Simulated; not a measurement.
# Changing one interface of TiC/SiC/NbC, part 5 of 8

The clean TiC/SiC/NbC junction against two with a changed interface. The lower electrode is TiC rock salt(111), the upper one NbC rock salt(111); the barrier is SiC wurtzite(0001) (whole bilayers). In the first transport cell, after relaxation, the nearest pair of electrode and barrier is Ti–C at 2.09 Å, along the normal, at the lower face and C–Si at 1.87 Å, along the normal, at the upper one. Added layers are forced onto the same net, whatever their own spacing. All share a net of side 3.076 Å, which strains the lower electrode by +0.5 %, the upper one by -3.3 % and the barrier by -0.4 %, against typed lattice constants near PBE's. The first steps treat the bulk electrodes alone.

PBE DFT, plane waves, PAW files (the session's first sound run).

So far, transmission at the Fermi level (a spin, zone mean): step 5 (transmission over a wide range of energy, inserted clean, atomic planes in the …) 2.5e-4; step 6 (conductance, inserted clean, atomic planes in the barrier 8) 2.6e-4.

**7. Relaxation, 18 atoms, inserted 2 monolayer of W at the left face**

This step: PBE DFT, plane waves, PAW files.

System of this step: TiC/2 monolayer of W/SiC/NbC. The cell holds 18 atoms: 8 C, 2 Ti, 2 W, 4 Si and 2 Nb. Cell: a = 3.076 Å, b = 3.076 Å, c = 40.637 Å, α = 90.0°, β = 90.0°, γ = 120.0°. Vacuum lies along c.

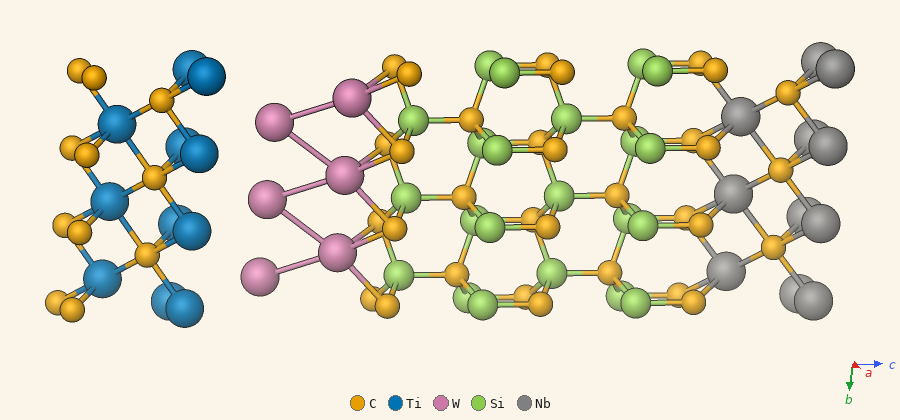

The cell of this step (carbon orange, titanium blue, tungsten pink, silicon green, niobium grey). Bonds to atoms that aren't drawn are left out. 1×3×1 cells are drawn. Some periodic images of atoms are drawn too.

The new interface needs a relaxation of its own, since bond lengths at the faces set the dipole and the overlap. A short slab in vacuum serves: only the barrier and the layers next to it are taken over, and later cells can add or drop layers in the barrier's middle. The dipole correction removes the field that unlike faces would set up across the vacuum.

Contents of input.yaml:

```yaml
crystal:
  lattice:
    - [3.076, 0.0, 0.0]
    - [-1.538, 2.663894142, 0.0]
    - [0.0, 0.0, 40.637498809]
  atoms:
    - { symbol: C, position: [0.0, 0.0, 0.1968625096] }
    - { symbol: Ti, position: [0.33333333, 0.66666667, 0.2275213219] }
    - { symbol: C, position: [0.66666667, 0.33333333, 0.2581801341] }
    - { symbol: Ti, position: [0.0, 0.0, 0.2888389464] }
    - { symbol: W, position: [0.33333333, 0.66666667, 0.3564050963] }
    - { symbol: W, position: [0.66666667, 0.33333333, 0.4138102041] }
    - { symbol: C, position: [0.0, 0.0, 0.4546248775] }
    - { symbol: Si, position: [0.33333333, 0.66666667, 0.4700192253] }
    - { symbol: C, position: [0.33333333, 0.66666667, 0.5172035273] }
    - { symbol: Si, position: [0.0, 0.0, 0.5325978751] }
    - { symbol: C, position: [0.0, 0.0, 0.579782177] }
    - { symbol: Si, position: [0.33333333, 0.66666667, 0.5951765249] }
    - { symbol: C, position: [0.33333333, 0.66666667, 0.6423608268] }
    - { symbol: Si, position: [0.0, 0.0, 0.6577551747] }
    - { symbol: C, position: [0.0, 0.0, 0.705002177] }
    - { symbol: Nb, position: [0.33333333, 0.66666667, 0.7377139481] }
    - { symbol: C, position: [0.66666667, 0.33333333, 0.7704257192] }
    - { symbol: Nb, position: [0.0, 0.0, 0.8031374904] }
kpoints:
  mp_grid: { grid: [8, 8, 1] }
scf:
  occupations: { method: fermi_dirac, width: 0.1 }
  max_iter: 150
hamiltonian:
  xc: pbe
efield:
  axis: 3
  dipole_correction: true
relax:
  f_tol: 0.04
  max_steps: 60
output:
  forces: true
```

The run is started by

```console
$ dft run input.yaml --threads 4 --pin off --max-ram 12288MiB --backend cpu --events-out ev --progress --plain --runs-dir out
```

Numbers of over 12 decimals in the logs are rounded to 6 here.

The log of the run:

```text
[...]
Crystal: 18 atoms, lattice volume = 332.989 Å³
Basis set: ecut = 420 eV, 6459 PW (Γ), exchange–correlation on 48×48×576 points (8 copies of the dense FFT grid, shifted against one another)
Bands: 81, of which v1, the nominal top of the filled ones, is band 63 counted from 1 (62 counted from 0)
Symmetry: 6 space group operations
[...]
k-points: 10 of 64 (time reversal used)
[...]
SCF iter   1: F=—  HF=-39420.569995 eV  |F-HF|=—  |Δ(HF+E_count)|=         —  Δρ=9.62e-3  dr2=2.29e1  ethr=1.77e-3  p=0.098 e·Å  D=5.35e-2 V/Å  ΔV_dip=-2.17 eV  dr2_dipole=1.57e1  V_vac-E_F(+/−)=4.88/7.04 eV  ⟨swp⟩=8.0  Hψ=4050  notcnv=0  defer=2
[...]
SCF iter   6: F=-39420.430059 eV  HF=-39420.430084 eV  |F-HF|=2.49e-5  |Δ(HF+E_count)|=   2.18e-5  Δρ=5.81e-5  dr2=3.78e-5  ethr=3.17e-8  p=0.099 e·Å  D=5.39e-2 V/Å  ΔV_dip=-2.19 eV  dr2_dipole=2.88e-7  V_vac-E_F(+/−)=4.56/6.75 eV  ⟨swp⟩=4.0  Hψ=3573  notcnv=0
[...]
SCF 1 converged in 6 iterations: F = -39420.430059 eV  dr2 = 3.78e-5
[...]
relax step   1: F+E_penalty+E_count = -39420.43005947 eV  Δ(F+E_penalty+E_count) = +0.000e0 eV  max|allowed force component| = 1.895e0 eV/Å  Δτ_max = 0.0000 Å  (6 SCF iters, dr2 threshold 4.00e-5 eV, accepted)
[...]
SCF iter   1: F=—  HF=-39421.484392 eV  |F-HF|=—  |Δ(HF+E_count)|=         —  Δρ=2.00e-2  dr2=1.45e1  ethr=3.10e-3  p=0.099 e·Å  D=5.39e-2 V/Å  ΔV_dip=-2.19 eV  dr2_dipole=6.19e0  V_vac-E_F(+/−)=4.67/6.86 eV  ⟨swp⟩=5.8  Hψ=2611  notcnv=0  defer=5
[...]
SCF iter   7: F=-39421.080052 eV  HF=-39421.080085 eV  |F-HF|=3.31e-5  |Δ(HF+E_count)|=   4.56e-6  Δρ=6.98e-5  dr2=4.30e-5  ethr=7.94e-8  p=0.103 e·Å  D=5.60e-2 V/Å  ΔV_dip=-2.28 eV  dr2_dipole=2.61e-6  V_vac-E_F(+/−)=4.51/6.79 eV  ⟨swp⟩=4.0  Hψ=3307  notcnv=0
[...]
SCF 2 converged in 7 iterations: F = -39421.080052 eV  dr2 = 4.30e-5
relax step   2: F+E_penalty+E_count = -39421.08005153 eV  Δ(F+E_penalty+E_count) = -6.500e-1 eV  max|allowed force component| = 1.283e0 eV/Å  Δτ_max = 0.1941 Å  (7 SCF iters, dr2 threshold 1.00e-4 eV, accepted)
SCF iter   1: F=—  HF=-39421.559455 eV  |F-HF|=—  |Δ(HF+E_count)|=         —  Δρ=1.39e-2  dr2=2.05e1  ethr=3.10e-3  p=0.103 e·Å  D=5.60e-2 V/Å  ΔV_dip=-2.28 eV  dr2_dipole=1.74e1  V_vac-E_F(+/−)=4.61/6.89 eV  ⟨swp⟩=5.3  Hψ=2196  notcnv=0  defer=6
efield: sawtooth ramp at fractional position 0.9521 (placed anew in the vacuum of the place that an earlier solve handed on: the zero of the levels moves with the ramp), width 0.1000; the density the first Hamiltonian is built on has a dipole p = 0.103 e·Å; the dipole correction subtracts the counter field D = 5.60e-2 V/Å, which shifts the + side's vacuum level by -2.28 eV against the − side's; the planar-averaged density in the ramp window peaks in size at 1.1e-5 e/Å³
[...]
SCF iter   2: F=—  HF=-39421.419280 eV  |F-HF|=—  |Δ(HF+E_count)|=   1.40e-1  Δρ=6.86e-3  dr2=4.24e-1  ethr=3.10e-3  p=0.099 e·Å  D=5.37e-2 V/Å  ΔV_dip=-2.18 eV  dr2_dipole=5.78e-2  V_vac-E_F(+/−)=4.54/6.72 eV  ⟨swp⟩=2.0  Hψ=1104  notcnv=0  defer=15
[...]
SCF iter   7: F=-39421.370934 eV  HF=-39421.370977 eV  |F-HF|=4.29e-5  |Δ(HF+E_count)|=   1.41e-7  Δρ=6.72e-5  dr2=4.38e-5  ethr=7.94e-8  p=0.102 e·Å  D=5.53e-2 V/Å  ΔV_dip=-2.25 eV  dr2_dipole=9.49e-6  V_vac-E_F(+/−)=4.57/6.82 eV  ⟨swp⟩=3.3  Hψ=3147  notcnv=0
SCF 3 converged in 7 iterations: F = -39421.370934 eV  dr2 = 4.38e-5
relax step   3: F+E_penalty+E_count = -39421.37093433 eV  Δ(F+E_penalty+E_count) = -2.909e-1 eV  max|allowed force component| = 4.514e-1 eV/Å  Δτ_max = 0.1945 Å  (7 SCF iters, dr2 threshold 1.00e-4 eV, accepted)
[...]
relax step   4: F+E_penalty+E_count = -39421.54543423 eV  Δ(F+E_penalty+E_count) = -1.745e-1 eV  max|allowed force component| = 2.425e-1 eV/Å  Δτ_max = 0.1983 Å  (8 SCF iters, dr2 threshold 2.52e-5 eV, accepted)
[...]
relax step   5: F+E_penalty+E_count = -39421.62716203 eV  Δ(F+E_penalty+E_count) = -8.173e-2 eV  max|allowed force component| = 3.279e-1 eV/Å  Δτ_max = 0.1948 Å  (9 SCF iters, dr2 threshold 7.28e-6 eV, accepted)
[...]
relax step   6: F+E_penalty+E_count = -39421.64433823 eV  Δ(F+E_penalty+E_count) = -1.718e-2 eV  max|allowed force component| = 1.594e-1 eV/Å  Δτ_max = 0.0658 Å  (7 SCF iters, dr2 threshold 3.10e-5 eV, accepted)
[...]
relax step   7: F+E_penalty+E_count = -39421.64965525 eV  Δ(F+E_penalty+E_count) = -5.317e-3 eV  max|allowed force component| = 5.613e-2 eV/Å  Δτ_max = 0.0255 Å  (6 SCF iters, dr2 threshold 6.00e-6 eV, accepted)
SCF iter   1: F=—  HF=-39421.651143 eV  |F-HF|=—  |Δ(HF+E_count)|=         —  Δρ=1.14e-3  dr2=2.30e-2  ethr=1.03e-4  p=0.101 e·Å  D=5.51e-2 V/Å  ΔV_dip=-2.24 eV  dr2_dipole=2.80e-5  V_vac-E_F(+/−)=4.58/6.82 eV  ⟨swp⟩=2.7  Hψ=1408  notcnv=0  defer=20
[...]
SCF iter   9: F=-39421.650214 eV  HF=-39421.650214 eV  |F-HF|=2.23e-9  |Δ(HF+E_count)|=   5.64e-8  Δρ=1.21e-6  dr2=1.24e-8  ethr=7.94e-11  p=0.101 e·Å  D=5.51e-2 V/Å  ΔV_dip=-2.24 eV  dr2_dipole=1.61e-9  V_vac-E_F(+/−)=4.58/6.82 eV  ⟨swp⟩=4.7  Hψ=2436  notcnv=0
SCF 8 converged in 9 iterations: F = -39421.650214 eV  dr2 = 1.24e-8
relax step   8: F+E_penalty+E_count = -39421.65021399 eV  Δ(F+E_penalty+E_count) = -5.587e-4 eV  max|allowed force component| = 1.151e-2 eV/Å  Δτ_max = 0.0152 Å  (9 SCF iters, accepted)
SCF converged after 9 iterations
Free energy (F): -39421.650214 eV
[...]
Internal energy: -39421.353640 eV  (E = F + TS)
E sigma→0 (E₀):  -39421.501927 eV
Entropy (-TS):   -0.296574 eV (-16.476 meV/atom)
Fermi energy:    6.718865 eV
Dipole field:    D = 0.055055 V/Å  (p = 0.101313 e·Å, saw-weighted, corrected)
Work function:   Φ+ = 4.5833 eV   Φ− = 6.8207 eV
[...]
--- Forces (eV/Å), atoms counted from 1 ---
  atom   1  C      0.00000000     0.00000000    -0.00087987
  atom   2  Ti     0.00000000     0.00000000    -0.00068078
  atom   3  C      0.00000000     0.00000000     0.00044510
  atom   4  Ti     0.00000000     0.00000000    -0.00053403
  atom   5  W      0.00000000     0.00000000    -0.00218779
  atom   6  W     -0.00000000     0.00000000    -0.00090310
  atom   7  C      0.00000000    -0.00000000     0.00618303
  atom   8  Si     0.00000000     0.00000000     0.00206924
  atom   9  C      0.00000000     0.00000000    -0.00865835
  atom  10  Si     0.00000000    -0.00000000     0.01151548
  atom  11  C      0.00000000    -0.00000000    -0.00700471
  atom  12  Si     0.00000000     0.00000000     0.00225050
  atom  13  C      0.00000000     0.00000000     0.00204423
  atom  14  Si     0.00000000    -0.00000000     0.00014280
  atom  15  C      0.00000000     0.00000000    -0.00382203
  atom  16  Nb     0.00000000     0.00000000     0.00050746
  atom  17  C      0.00000000    -0.00000000     0.00144021
  atom  18  Nb    -0.00000000     0.00000000    -0.00190651
  max |Σ_I F_I| component: 2.09e-5 eV/Å
--- Relaxed structure (8 steps of the walk, 8 accepted, 0 SCFs on fresh bases) ---
  F+E_penalty+E_count = -39421.65021399 eV   max|allowed force component| = 1.151e-2 eV/Å
  atoms:
    - { symbol: C, position: [2.05596856909891e-17, -5.1513434273291827e-17, 0.218231] }
    - { symbol: Ti, position: [0.333333, 0.666667, 0.243482] }
    - { symbol: C, position: [0.666667, 0.333333, 0.276807] }
    - { symbol: Ti, position: [2.0559685690990365e-17, -5.1513434273289984e-17, 0.304489] }
    - { symbol: W, position: [0.333333, 0.666667, 0.359550] }
    - { symbol: W, position: [0.666667, 0.333333, 0.409738] }
    - { symbol: C, position: [2.055968569099062e-17, -5.1513434273288794e-17, 0.449126] }
    - { symbol: Si, position: [0.333333, 0.666667, 0.465856] }
    - { symbol: C, position: [0.333333, 0.666667, 0.512056] }
    - { symbol: Si, position: [2.0559685690990612e-17, -5.151343427328881e-17, 0.528390] }
    - { symbol: C, position: [2.0559685690990602e-17, -5.151343427328883e-17, 0.574532] }
    - { symbol: Si, position: [0.333333, 0.666667, 0.591049] }
    - { symbol: C, position: [0.333333, 0.666667, 0.637232] }
    - { symbol: Si, position: [2.055968569099055e-17, -5.1513434273288985e-17, 0.653767] }
    - { symbol: C, position: [2.0559685690990307e-17, -5.151343427328946e-17, 0.699200] }
    - { symbol: Nb, position: [0.333333, 0.666667, 0.728853] }
    - { symbol: C, position: [0.666667, 0.333333, 0.763102] }
    - { symbol: Nb, position: [2.055968569099019e-17, -5.151343427328967e-17, 0.791958] }
```

Elapsed: 48 s, on 4 threads of Arm Neoverse V2, shared host; peak memory 1 GiB.

Relaxation path:

```
step  energy less that of the first step (eV)  largest force component (eV/Å)
   1                                   0.0000                          1.8946
   2                                  -0.6500                          1.2827
   3                                  -0.9409                          0.4514
   4                                  -1.1154                          0.2425
   5                                  -1.1971                          0.3279
   6                                  -1.2143                          0.1594
   7                                  -1.2196                          0.0561
   8                                  -1.2202                          0.0115
```

The run keeps the 6 symmetry operations that it works with, so distortions that break them were not tested.

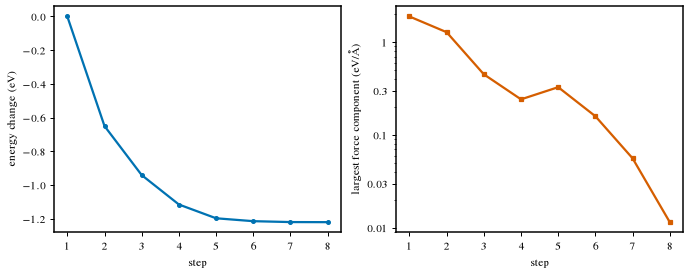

Energy and largest force along the relaxation.

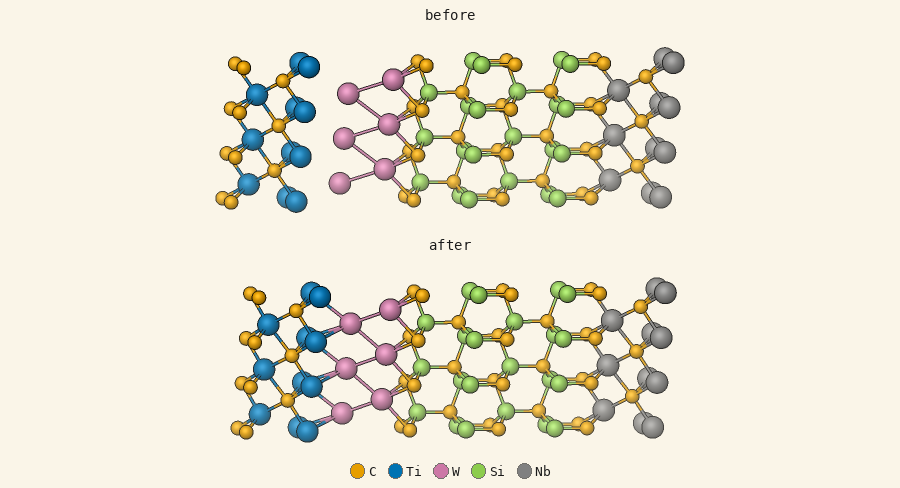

Before and after, at one scale. Bonds to atoms that aren't drawn are left out.

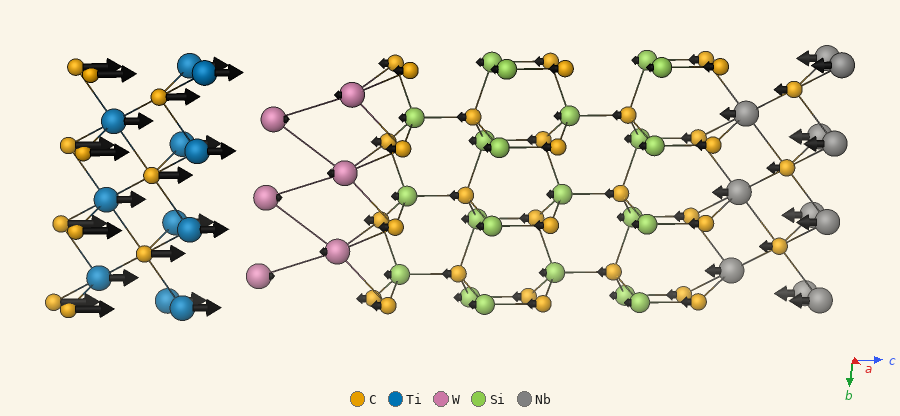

Displacements in the relaxation, exaggerated; the longest in the cell stands for 0.87 Å. Bonds to atoms that aren't drawn are left out. 1×3×1 cells are drawn. Some periodic images of atoms are drawn too.

The atoms that moved most (Å):

```
atom     dx     dy      dz  length
  C1  0.000  0.000   0.868   0.868
  C3  0.000  0.000   0.757   0.757
 Ti2  0.000  0.000   0.649   0.649
 Ti4  0.000  0.000   0.636   0.636
Nb18  0.000  0.000  -0.454   0.454
Nb16  0.000  0.000  -0.360   0.360
 C17  0.000  0.000  -0.298   0.298
 C15  0.000  0.000  -0.236   0.236
```

Numbers from this step:

- free energy: -39421.6502 eV
- Fermi energy: 6.719 eV

The largest force component on a free atom ends at 0.012 eV/Å. At one or more of this run's solves the program warned of density in the dipole ramp over its bound, where dipole, forces and levels can be off.

(Part 5 of 8 ends here.)

[Logs are printed without paths, hosts, clocks, repeated set-up lines and the standing remarks that a program may print on its own settings, such as how far it seeks lower states.]

[Hosts, paths, dates, database ids (printed as entryN), source tags and the programs' standing remarks are cut or masked in the printed files.]
